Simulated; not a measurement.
# Geometry relaxation, with input and output: BiSb3B2 (part 1 of 2)

System: BiSb3B2 (P1, 6 atoms in the cell).
Method: DFT, PBEsol, plane waves, PAW, no spin polarisation.

The structure was built on a prototype by a generator; it need not be a known phase. Figures and captions count atoms from 1; the log counts them from 0 in places.

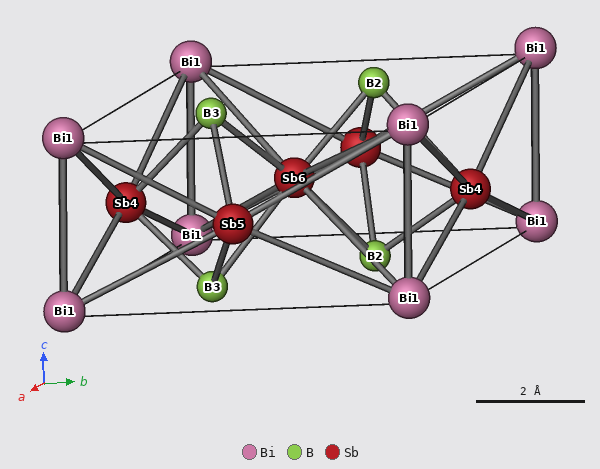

Fig. 1: The input geometry (ball-and-stick view of the cell of the calculation, seen slightly off an axis; atoms are numbered from 1 in the order of the input). An atom can appear more than once, as a periodic image.

## Results in brief

| quantity | value |
| --- | --- |
| outcome | converged |
| space group (tolerance 0.01 Å) | P1 (1) → Imm2 (44) |
| electrons treated | 66 |
| free energy | −31768.7735 eV |
| Fermi energy | 10.767 eV |
| band gap | none (metallic) |
| pressure | 0.00 GPa |
| final volume | 131.36 Å³ |
| largest force (length of the vector) at the end | 0.002 eV/Å |
| final cell | a = 6.886 Å, b = 6.886 Å, c = 3.646 Å, α = 105.34°, β = 74.66°, γ = 127.31° |
| hardware | 2 threads of Arm Neoverse V2, 24 GiB of memory available, shared host |
| wall time | 13 min (CPU time 26 min) |
| peak memory | 0.71 GiB |

Spin–orbit coupling is left out, which matters for Bi.

## Input
```yaml
crystal:
  lattice:
    - [6.4490504347, -0.0361381076, 0.0608446295]
    - [-3.2558217413, 5.6388877957, -0.0198585099]
    - [0.0313983582, 0.0062946912, 3.3477253325]
  atoms:
    - { symbol: Bi, position: [0.0010621676, 0.0124984886, 0.0332232101] }
    - { symbol: B, position: [0.3375566351, 0.6678995125, 0.0093722142] }
    - { symbol: B, position: [0.6603850665, 0.3152505889, 0.0022724868] }
    - { symbol: Sb, position: [0.5089194736, 0.0099172123, 0.4440651308] }
    - { symbol: Sb, position: [0.0070754071, 0.5055876795, 0.5014549624] }
    - { symbol: Sb, position: [0.495726879, 0.4943071149, 0.5434734613] }
kpoints:
  mp_grid: { grid: [6, 6, 6] }
hamiltonian:
  xc: pbesol
scf:
  occupations: { method: fermi_dirac, width: 0.05 }
relax:
  f_tol: 0.01
  cell: {}
  max_steps: 120
output:
  write_density: true
  write_potential: true
  elf: true
  volumetric_format: npy
```

Run as:
```bash
dft run input.yaml --threads 2 --pin off --max-ram 2211MiB --backend cpu --events-out ev --progress --plain --runs-dir out
```

## Output
```
Engine: dft, aarch64-unknown-linux-gnu
Pseudopotentials: kind: paw
Pseudopotential: Bi, paw, valence charge 15, recommended cutoff 420 eV (normal), Bi.paw
Pseudopotential: B, paw, valence charge 3, recommended cutoff 420 eV (normal), B.paw
Pseudopotential: Sb, paw, valence charge 15, recommended cutoff 420 eV (normal), Sb.paw
Functional definition: PBEsol
  exchange = pbesol_x
  correlation = pbesol_c
Crystal: 6 atoms, lattice volume = 121.337 Å³
Basis set: ecut = 420 eV, 2381 PW (Γ), exchange–correlation on 90×90×48 points (8 copies of the dense FFT grid, shifted against one another)
Bands: 40, of which v1, the nominal top of the filled ones, is band 33 counted from 1 (32 counted from 0)
Symmetry: 1 space group operations
Space group: P1 (ITA 1), of the structure as read, at distance tolerance 5.0e-5 Å
k-points: 112 of 216 (time reversal used)
Non-local potential: Bi, projectors of the file, l = 0: 2, l = 1: 2, l = 2: 2, l = 3: 2
Non-local potential: B, projectors of the file, l = 0: 2, l = 1: 2, l = 2: 1
Non-local potential: Sb, projectors of the file, l = 0: 2, l = 1: 2, l = 2: 2, l = 3: 2
PAW form: soft (Blöchl's): semilocal exchange-correlation on the pseudo side does not see the compensation charge
PAW frozen core: Bi, regenerated for the run's functional, and the local potential with it (the file was generated under x = pbe(κ = 0.804, μ = 0.2195149727645171), c = pbe(β = 0.06672455060314922))
PAW frozen core: B, regenerated for the run's functional, and the local potential with it (the file was generated under x = pbe(κ = 0.804, μ = 0.2195149727645171), c = pbe(β = 0.06672455060314922))
PAW frozen core: Sb, regenerated for the run's functional, and the local potential with it (the file was generated under x = pbe(κ = 0.804, μ = 0.2195149727645171), c = pbe(β = 0.06672455060314922))
PAW one-centre angular grid: Bi, 590 points (default); XC on 64 Gauss nodes
PAW one-centre angular grid: B, 110 points (default); XC on 64 Gauss nodes
PAW one-centre angular grid: Sb, 590 points (default); XC on 64 Gauss nodes
Initial density: superposition of atomic densities (neutral atoms: chi_scale 0, normalization atom), corrected by the library's trained network
Initial wavefunctions: pseudopotential atomic-orbital guess
Functional: x = pbesol(κ = 0.804, μ = 0.12345679012345678), c = pbesol(β = 0.046)
SCF iter   1: F=—  HF=-31766.372633 eV  |F-HF|=—  |Δ(HF+E_count)|=         —  Δρ=5.90e-3  dr2=7.44e-2  ethr=1.77e-3  ⟨swp⟩=7.5  Hψ=19129  notcnv=0  defer=9
preconditioner: auto → Kerker (q_TF=auto, 2.465 Å⁻¹)  [metal: Δε(μ)=0.007 eV  Ē_g=7.980 eV  σ=0.050 eV  W_gap=0.03  n_scr=32 (ndim 8)  ℏωp=17.2 eV  f_vac=0.000  D(μ)=2.75/eV (n_scr^D=14)]
SCF iter   2: F=—  HF=-31766.354477 eV  |F-HF|=—  |Δ(HF+E_count)|=   1.82e-2  Δρ=3.21e-3  dr2=2.55e-2  ethr=1.13e-4  ⟨swp⟩=1.8  Hψ=5587  notcnv=0  defer=39
SCF iter   3: F=—  HF=-31766.347678 eV  |F-HF|=—  |Δ(HF+E_count)|=   6.80e-3  Δρ=7.14e-4  dr2=9.95e-4  ethr=3.87e-5  ⟨swp⟩=2.1  Hψ=6019  notcnv=0  defer=39
SCF iter   4: F=—  HF=-31766.347361 eV  |F-HF|=—  |Δ(HF+E_count)|=   3.17e-4  Δρ=2.43e-4  dr2=1.48e-4  ethr=1.51e-6  ⟨swp⟩=2.8  Hψ=7921  notcnv=0  defer=39
SCF iter   5: F=—  HF=-31766.347329 eV  |F-HF|=—  |Δ(HF+E_count)|=   3.20e-5  Δρ=7.43e-5  dr2=1.03e-5  ethr=2.25e-7  ⟨swp⟩=2.0  Hψ=5384  notcnv=0  defer=39
SCF iter   6: F=—  HF=-31766.347327 eV  |F-HF|=—  |Δ(HF+E_count)|=   2.25e-6  Δρ=1.65e-5  dr2=4.68e-7  ethr=1.56e-8  ⟨swp⟩=2.0  Hψ=5830  notcnv=0  defer=52
SCF iter   7: F=-31766.347327 eV  HF=-31766.347327 eV  |F-HF|=5.55e-9  |Δ(HF+E_count)|=   6.67e-8  Δρ=3.63e-6  dr2=1.94e-8  ethr=1.52e-10  ⟨swp⟩=9.1  Hψ=31372  notcnv=0
SCF 1 converged in 7 iterations: F = -31766.347327 eV  dr2 = 1.94e-8
  greatest PAW one-centre occupation: 0.997 electrons in one spin orbital (limit 2), on the Sb atom at site 3 (counted from 0), in its partial waves of l = 2
relax step   1: F+E_penalty+E_count = -31766.34732658 eV  Δ(F+E_penalty+E_count) = +0.000e0 eV  max|allowed force component| = 6.576e-1 eV/Å  Δτ_max = 0.0000 Å  P = +0.771 GPa  Ω = 121.337 Å³  (7 SCF iters, dr2 threshold 1.00e-7 eV, accepted)
Crystal: 6 atoms, lattice volume = 122.624 Å³
Basis set: ecut = 420 eV, 2401 PW (Γ), exchange–correlation on 90×90×48 points (8 copies of the dense FFT grid, shifted against one another)
Initial density: handed on by an earlier stage of this run
Initial wavefunctions: those handed on with the density
iter 1 solved again at ethr=4.92e-5 eV; its pass at ethr=3.10e-3 eV (dr2=3.24e-2 eV) is discarded
SCF iter   1: F=—  HF=-31766.444630 eV  |F-HF|=—  |Δ(HF+E_count)|=         —  Δρ=4.69e-3  dr2=3.24e-2  ethr=4.92e-5  ⟨swp⟩=1.7  Hψ=24853  notcnv=0
preconditioner: auto → Kerker (q_TF=auto, 2.461 Å⁻¹)  [metal: Δε(μ)=0.004 eV  Ē_g=7.922 eV  σ=0.050 eV  W_gap=0.02  n_scr=32 (ndim 8)  ℏωp=17.1 eV  f_vac=0.000  D(μ)=3.37/eV (n_scr^D=30)]
SCF iter   2: F=—  HF=-31766.439373 eV  |F-HF|=—  |Δ(HF+E_count)|=   5.26e-3  Δρ=2.65e-3  dr2=9.64e-3  ethr=4.92e-5  ⟨swp⟩=1.2  Hψ=4497  notcnv=0
SCF iter   3: F=—  HF=-31766.437158 eV  |F-HF|=—  |Δ(HF+E_count)|=   2.21e-3  Δρ=4.95e-4  dr2=3.77e-4  ethr=1.46e-5  ⟨swp⟩=2.0  Hψ=5376  notcnv=0
SCF iter   4: F=—  HF=-31766.437095 eV  |F-HF|=—  |Δ(HF+E_count)|=   6.30e-5  Δρ=1.13e-4  dr2=1.75e-5  ethr=5.71e-7  ⟨swp⟩=2.0  Hψ=5879  notcnv=0
SCF iter   5: F=—  HF=-31766.437094 eV  |F-HF|=—  |Δ(HF+E_count)|=   1.12e-6  Δρ=2.51e-5  dr2=1.25e-6  ethr=2.66e-8  ⟨swp⟩=3.0  Hψ=8370  notcnv=0
SCF iter   6: F=-31766.437094 eV  HF=-31766.437094 eV  |F-HF|=5.73e-8  |Δ(HF+E_count)|=   2.47e-7  Δρ=7.76e-6  dr2=1.05e-7  ethr=9.09e-10  ⟨swp⟩=9.5  Hψ=32764  notcnv=0
SCF 2 converged in 6 iterations: F = -31766.437094 eV  dr2 = 1.05e-7
relax step   2: F+E_penalty+E_count = -31766.43709401 eV  Δ(F+E_penalty+E_count) = -8.977e-2 eV  max|allowed force component| = 3.463e-1 eV/Å  Δτ_max = 0.1158 Å  P = -0.235 GPa  Ω = 122.624 Å³  energy of the carried Pulay correction = -5.504e-4 eV  (6 SCF iters, dr2 threshold 6.00e-7 eV, accepted)
[... from here on the SCF iterations and repeated set-up lines of each step are left out, up to the last step ...]
SCF 3 converged in 6 iterations: F = -31766.563625 eV  dr2 = 6.43e-8
relax step   3: F+E_penalty+E_count = -31766.56362452 eV  Δ(F+E_penalty+E_count) = -1.265e-1 eV  max|allowed force component| = 4.717e-1 eV/Å  Δτ_max = 0.1944 Å  P = -0.129 GPa  Ω = 122.932 Å³  energy of the carried Pulay correction = -6.812e-4 eV  (6 SCF iters, dr2 threshold 6.00e-7 eV, accepted)
SCF 4 converged in 6 iterations: F = -31766.719667 eV  dr2 = 1.24e-7
relax step   4: F+E_penalty+E_count = -31766.71966687 eV  Δ(F+E_penalty+E_count) = -1.560e-1 eV  max|allowed force component| = 4.294e-1 eV/Å  Δτ_max = 0.1928 Å  P = +0.019 GPa  Ω = 123.424 Å³  energy of the carried Pulay correction = -8.897e-4 eV  (6 SCF iters, dr2 threshold 6.00e-7 eV, accepted)
SCF 5 converged in 6 iterations: F = -31766.894706 eV  dr2 = 1.70e-7
relax step   5: F+E_penalty+E_count = -31766.89470588 eV  Δ(F+E_penalty+E_count) = -1.750e-1 eV  max|allowed force component| = 2.763e-1 eV/Å  Δτ_max = 0.1955 Å  P = +0.208 GPa  Ω = 124.099 Å³  energy of the carried Pulay correction = -1.174e-3 eV  (6 SCF iters, dr2 threshold 6.00e-7 eV, accepted)
SCF 6 converged in 6 iterations: F = -31767.086569 eV  dr2 = 3.75e-7
relax step   6: F+E_penalty+E_count = -31767.08656880 eV  Δ(F+E_penalty+E_count) = -1.919e-1 eV  max|allowed force component| = 4.266e-1 eV/Å  Δτ_max = 0.2000 Å  P = -0.346 GPa  Ω = 127.369 Å³  energy of the carried Pulay correction = -2.530e-3 eV  (6 SCF iters, dr2 threshold 6.00e-7 eV, accepted)
SCF 7 converged in 6 iterations: F = -31767.227131 eV  dr2 = 4.68e-7
relax step   7: F+E_penalty+E_count = -31767.22713124 eV  Δ(F+E_penalty+E_count) = -1.406e-1 eV  max|allowed force component| = 3.594e-1 eV/Å  Δτ_max = 0.1929 Å  P = -1.038 GPa  Ω = 130.429 Å³  energy of the carried Pulay correction = -3.767e-3 eV  (6 SCF iters, dr2 threshold 6.00e-7 eV, accepted)
SCF 8 converged in 7 iterations: F = -31767.366489 eV  dr2 = 6.62e-8
relax step   8: F+E_penalty+E_count = -31767.36648921 eV  Δ(F+E_penalty+E_count) = -1.394e-1 eV  max|allowed force component| = 2.454e-1 eV/Å  Δτ_max = 0.2000 Å  P = -0.495 GPa  Ω = 131.038 Å³  energy of the carried Pulay correction = -4.010e-3 eV  (7 SCF iters, dr2 threshold 6.00e-7 eV, accepted)
SCF 9 converged in 6 iterations: F = -31767.406762 eV  dr2 = 4.75e-7
relax step   9: F+E_penalty+E_count = -31767.40676196 eV  Δ(F+E_penalty+E_count) = -4.027e-2 eV  max|allowed force component| = 3.941e-1 eV/Å  Δτ_max = 0.1933 Å  P = -0.045 GPa  Ω = 131.116 Å³  energy of the carried Pulay correction = -4.041e-3 eV  (6 SCF iters, dr2 threshold 6.00e-7 eV, accepted)
SCF 10 converged in 7 iterations: F = -31767.500514 eV  dr2 = 9.35e-8
relax step  10: F+E_penalty+E_count = -31767.50051417 eV  Δ(F+E_penalty+E_count) = -9.375e-2 eV  max|allowed force component| = 2.425e-1 eV/Å  Δτ_max = 0.1955 Å  P = +1.204 GPa  Ω = 129.593 Å³  energy of the carried Pulay correction = -3.432e-3 eV  (7 SCF iters, dr2 threshold 6.00e-7 eV, accepted)
SCF 11 converged in 6 iterations: F = -31767.559545 eV  dr2 = 2.72e-7
relax step  11: F+E_penalty+E_count = -31767.55954549 eV  Δ(F+E_penalty+E_count) = -5.903e-2 eV  max|allowed force component| = 3.474e-1 eV/Å  Δτ_max = 0.1106 Å  P = +0.715 GPa  Ω = 131.497 Å³  energy of the carried Pulay correction = -4.192e-3 eV  (6 SCF iters, dr2 threshold 6.00e-7 eV, accepted)
SCF 12 converged in 7 iterations: F = -31767.741434 eV  dr2 = 2.04e-7
relax step  12: F+E_penalty+E_count = -31767.74143424 eV  Δ(F+E_penalty+E_count) = -1.819e-1 eV  max|allowed force component| = 6.405e-1 eV/Å  Δτ_max = 0.1953 Å  P = -0.625 GPa  Ω = 135.973 Å³  energy of the carried Pulay correction = -5.934e-3 eV  (7 SCF iters, dr2 threshold 6.00e-7 eV, accepted)
SCF 13 converged in 7 iterations: F = -31768.021813 eV  dr2 = 1.79e-7
relax step  13: F+E_penalty+E_count = -31768.02181304 eV  Δ(F+E_penalty+E_count) = -2.804e-1 eV  max|allowed force component| = 5.580e-1 eV/Å  Δτ_max = 0.1949 Å  P = -1.612 GPa  Ω = 137.645 Å³  energy of the carried Pulay correction = -6.569e-3 eV  (7 SCF iters, dr2 threshold 6.00e-7 eV, accepted)
SCF 14 converged in 7 iterations: F = -31768.362359 eV  dr2 = 1.51e-7
relax step  14: F+E_penalty+E_count = -31768.36235888 eV  Δ(F+E_penalty+E_count) = -3.405e-1 eV  max|allowed force component| = 4.695e-1 eV/Å  Δτ_max = 0.1950 Å  P = -1.611 GPa  Ω = 135.738 Å³  energy of the carried Pulay correction = -5.844e-3 eV  (7 SCF iters, dr2 threshold 6.00e-7 eV, accepted)
SCF 15 converged in 7 iterations: F = -31768.525823 eV  dr2 = 5.59e-8
relax step  15: F+E_penalty+E_count = -31768.52582333 eV  Δ(F+E_penalty+E_count) = -1.635e-1 eV  max|allowed force component| = 2.852e-1 eV/Å  Δτ_max = 0.1448 Å  P = -0.552 GPa  Ω = 132.193 Å³  energy of the carried Pulay correction = -4.467e-3 eV  (7 SCF iters, dr2 threshold 6.00e-7 eV, accepted)
SCF 16 converged in 7 iterations: F = -31768.280039 eV  dr2 = 9.91e-8
relax step  16: F+E_penalty+E_count = -31768.28003924 eV  Δ(F+E_penalty+E_count) = +2.458e-1 eV  max|allowed force component| = 1.801e0 eV/Å  Δτ_max = 0.1886 Å  P = +2.403 GPa  Ω = 128.824 Å³  energy of the carried Pulay correction = -3.122e-3 eV  (7 SCF iters, dr2 threshold 6.00e-7 eV, rejected (line search))
SCF 17 converged in 11 iterations: F = -31768.569360 eV  dr2 = 8.20e-12
relax step  17: F+E_penalty+E_count = -31768.56935986 eV  Δ(F+E_penalty+E_count) = -4.354e-2 eV  max|allowed force component| = 1.908e-1 eV/Å  Δτ_max = 0.0855 Å  P = -0.009 GPa  Ω = 131.274 Å³  energy of the carried Pulay correction = -4.104e-3 eV  (11 SCF iters, accepted)
SCF 18 converged in 6 iterations: F = -31768.584274 eV  dr2 = 5.04e-7
relax step  18: F+E_penalty+E_count = -31768.58427432 eV  Δ(F+E_penalty+E_count) = -1.491e-2 eV  max|allowed force component| = 2.439e-1 eV/Å  Δτ_max = 0.0976 Å  P = +0.374 GPa  Ω = 131.387 Å³  energy of the carried Pulay correction = -4.148e-3 eV  (6 SCF iters, dr2 threshold 6.00e-7 eV, accepted)
SCF 19 converged in 6 iterations: F = -31768.606765 eV  dr2 = 9.03e-8
relax step  19: F+E_penalty+E_count = -31768.60676549 eV  Δ(F+E_penalty+E_count) = -2.249e-2 eV  max|allowed force component| = 1.517e-1 eV/Å  Δτ_max = 0.1176 Å  P = -0.025 GPa  Ω = 132.108 Å³  energy of the carried Pulay correction = -4.433e-3 eV  (6 SCF iters, dr2 threshold 6.00e-7 eV, accepted)
SCF 20 converged in 7 iterations: F = -31768.640787 eV  dr2 = 8.12e-8
relax step  20: F+E_penalty+E_count = -31768.64078719 eV  Δ(F+E_penalty+E_count) = -3.402e-2 eV  max|allowed force component| = 1.300e-1 eV/Å  Δτ_max = 0.2000 Å  P = +0.277 GPa  Ω = 131.614 Å³  energy of the carried Pulay correction = -4.238e-3 eV  (7 SCF iters, dr2 threshold 6.00e-7 eV, accepted)
SCF 21 converged in 6 iterations: F = -31768.624566 eV  dr2 = 5.20e-7
relax step  21: F+E_penalty+E_count = -31768.62456608 eV  Δ(F+E_penalty+E_count) = +1.622e-2 eV  max|allowed force component| = 3.683e-1 eV/Å  Δτ_max = 0.1996 Å  P = +0.665 GPa  Ω = 130.625 Å³  energy of the carried Pulay correction = -3.846e-3 eV  (6 SCF iters, dr2 threshold 6.00e-7 eV, rejected (line search))
SCF 22 converged in 10 iterations: F = -31768.661894 eV  dr2 = 5.85e-11
relax step  22: F+E_penalty+E_count = -31768.66189360 eV  Δ(F+E_penalty+E_count) = -2.111e-2 eV  max|allowed force component| = 1.128e-1 eV/Å  Δτ_max = 0.0998 Å  P = +0.073 GPa  Ω = 131.112 Å³  energy of the carried Pulay correction = -4.039e-3 eV  (10 SCF iters, accepted)
SCF 23 converged in 6 iterations: F = -31768.679312 eV  dr2 = 1.18e-7
relax step  23: F+E_penalty+E_count = -31768.67931221 eV  Δ(F+E_penalty+E_count) = -1.742e-2 eV  max|allowed force component| = 7.923e-2 eV/Å  Δτ_max = 0.0975 Å  P = +0.071 GPa  Ω = 130.540 Å³  energy of the carried Pulay correction = -3.811e-3 eV  (6 SCF iters, dr2 threshold 6.00e-7 eV, accepted)
SCF 24 converged in 5 iterations: F = -31768.687413 eV  dr2 = 3.60e-7
relax step  24: F+E_penalty+E_count = -31768.68741317 eV  Δ(F+E_penalty+E_count) = -8.101e-3 eV  max|allowed force component| = 3.586e-2 eV/Å  Δτ_max = 0.0991 Å  P = -0.045 GPa  Ω = 130.281 Å³  energy of the carried Pulay correction = -3.708e-3 eV  (5 SCF iters, dr2 threshold 3.92e-7 eV, accepted)
SCF 25 converged in 5 iterations: F = -31768.688003 eV  dr2 = 1.91e-8
relax step  25: F+E_penalty+E_count = -31768.68800314 eV  Δ(F+E_penalty+E_count) = -5.900e-4 eV  max|allowed force component| = 1.296e-2 eV/Å  Δτ_max = 0.0075 Å  P = +0.159 GPa  Ω = 129.980 Å³  energy of the carried Pulay correction = -3.587e-3 eV  (5 SCF iters, dr2 threshold 8.04e-8 eV, accepted)
SCF 26 converged in 5 iterations: F = -31768.688090 eV  dr2 = 2.60e-8
relax step  26: F+E_penalty+E_count = -31768.68809012 eV  Δ(F+E_penalty+E_count) = -8.698e-5 eV  max|allowed force component| = 7.857e-3 eV/Å  Δτ_max = 0.0034 Å  P = -0.016 GPa  Ω = 130.266 Å³  energy of the carried Pulay correction = -3.702e-3 eV  (5 SCF iters, dr2 threshold 1.39e-7 eV, accepted)
SCF 27 converged in 5 iterations: F = -31768.688126 eV  dr2 = 1.60e-9
relax step  27: F+E_penalty+E_count = -31768.68812586 eV  Δ(F+E_penalty+E_count) = -3.575e-5 eV  max|allowed force component| = 3.000e-3 eV/Å  Δτ_max = 0.0022 Å  P = +0.022 GPa  Ω = 130.226 Å³  energy of the carried Pulay correction = -3.686e-3 eV  (5 SCF iters, dr2 threshold 8.65e-9 eV, accepted)
SCF 28 converged in 7 iterations: F = -31768.752748 eV  dr2 = 3.70e-11
relax step  28: F+E_penalty+E_count = -31768.75274775 eV  Δ(F+E_penalty+E_count) = -6.462e-2 eV  max|allowed force component| = 7.397e-3 eV/Å  Δτ_max = 0.0000 Å  P = +0.770 GPa  Ω = 130.226 Å³  stress off target by 2.10e0 GPa  SCF on the basis re-selected at this cell (its energy is not comparable with the rows above)  (7 SCF iters)
SCF 29 converged in 6 iterations: F = -31768.769341 eV  dr2 = 5.77e-8
relax step  29: F+E_penalty+E_count = -31768.76934084 eV  Δ(F+E_penalty+E_count) = -1.659e-2 eV  max|allowed force component| = 2.610e-2 eV/Å  Δτ_max = 0.0212 Å  P = +0.034 GPa  Ω = 131.414 Å³  energy of the carried Pulay correction = -5.324e-4 eV  (6 SCF iters, dr2 threshold 6.00e-7 eV, accepted)
SCF 30 converged in 5 iterations: F = -31768.772491 eV  dr2 = 6.17e-8
relax step  30: F+E_penalty+E_count = -31768.77249091 eV  Δ(F+E_penalty+E_count) = -3.150e-3 eV  max|allowed force component| = 2.191e-2 eV/Å  Δτ_max = 0.0120 Å  P = +0.033 GPa  Ω = 131.295 Å³  energy of the carried Pulay correction = -4.808e-4 eV  (5 SCF iters, dr2 threshold 4.86e-7 eV, accepted)
SCF 31 converged in 6 iterations: F = -31768.772755 eV  dr2 = 4.94e-9
relax step  31: F+E_penalty+E_count = -31768.77275472 eV  Δ(F+E_penalty+E_count) = -2.638e-4 eV  max|allowed force component| = 2.052e-2 eV/Å  Δτ_max = 0.0192 Å  P = -0.022 GPa  Ω = 131.401 Å³  energy of the carried Pulay correction = -5.278e-4 eV  (6 SCF iters, dr2 threshold 3.00e-8 eV, accepted)
SCF 32 converged in 5 iterations: F = -31768.772917 eV  dr2 = 1.01e-8
relax step  32: F+E_penalty+E_count = -31768.77291719 eV  Δ(F+E_penalty+E_count) = -1.625e-4 eV  max|allowed force component| = 1.933e-3 eV/Å  Δτ_max = 0.0041 Å  P = -0.000 GPa  Ω = 131.358 Å³  energy of the carried Pulay correction = -5.085e-4 eV  (5 SCF iters, dr2 threshold 2.63e-8 eV, accepted)
iter 1 solved again at ethr=5.58e-7 eV; its pass at ethr=3.10e-3 eV (dr2=3.69e-4 eV) is discarded
SCF iter   1: F=—  HF=-31768.773479 eV  |F-HF|=—  |Δ(HF+E_count)|=         —  Δρ=1.01e-4  dr2=5.01e-7  ethr=5.58e-7  ⟨swp⟩=3.0  Hψ=29893  notcnv=0
eigensolver tolerance schedule: the retry pair's looser diagonalisation over-reported the residual by 734.22 of it (diagonalisation noise at 0.15 of the residual, at the tolerance the schedule requests for it); recorded, not acted on — ethr = c·dr2/N_el stays at c = 1.0e-1
preconditioner: auto → Kerker (q_TF=auto, 2.433 Å⁻¹)  [metal: Δε(μ)=0.049 eV  Ē_g=8.317 eV  σ=0.050 eV  W_gap=0.24  n_scr=38 (ndim 8)  ℏωp=16.5 eV  f_vac=0.000  D(μ)=1.68/eV (n_scr^D=6)]
SCF iter   2: F=—  HF=-31768.773499 eV  |F-HF|=—  |Δ(HF+E_count)|=   1.94e-5  Δρ=5.15e-5  dr2=1.31e-7  ethr=7.60e-10  ⟨swp⟩=3.0  Hψ=9404  notcnv=0
SCF iter   3: F=—  HF=-31768.773504 eV  |F-HF|=—  |Δ(HF+E_count)|=   5.62e-6  Δρ=5.20e-6  dr2=5.65e-9  ethr=1.99e-10  ⟨swp⟩=2.0  Hψ=6210  notcnv=0
SCF iter   4: F=—  HF=-31768.773504 eV  |F-HF|=—  |Δ(HF+E_count)|=   4.14e-8  Δρ=1.05e-6  dr2=1.11e-9  ethr=8.57e-12  ⟨swp⟩=2.4  Hψ=7526  notcnv=0
SCF iter   5: F=—  HF=-31768.773504 eV  |F-HF|=—  |Δ(HF+E_count)|=  5.53e-10  Δρ=2.85e-7  dr2=1.61e-10  ethr=1.69e-12  ⟨swp⟩=2.0  Hψ=6472  notcnv=0
SCF iter   6: F=-31768.773504 eV  HF=-31768.773504 eV  |F-HF|=1.46e-11  |Δ(HF+E_count)|=  2.18e-11  Δρ=1.85e-7  dr2=3.07e-11  ethr=1.00e-12  ⟨swp⟩=6.8  Hψ=22137  notcnv=0
SCF 33 converged in 6 iterations: F = -31768.773504 eV  dr2 = 3.07e-11
relax step  33: F+E_penalty+E_count = -31768.77350445 eV  Δ(F+E_penalty+E_count) = -5.873e-4 eV  max|allowed force component| = 1.934e-3 eV/Å  Δτ_max = 0.0000 Å  P = -0.003 GPa  Ω = 131.358 Å³  stress off target by 1.30e-2 GPa  SCF on the basis re-selected at this cell (its energy is not comparable with the rows above)  (6 SCF iters)
```

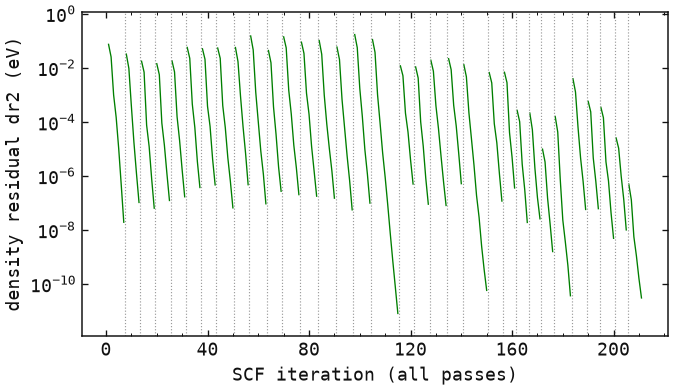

Fig. 2: Convergence of the self-consistent field: density residual dr2 against the SCF iteration. The dotted lines part the SCF passes of the relaxation: geometry steps, rejected trials and re-solves on a re-selected basis. The 33 passes take 5 to 11 iterations each, 211 in all.
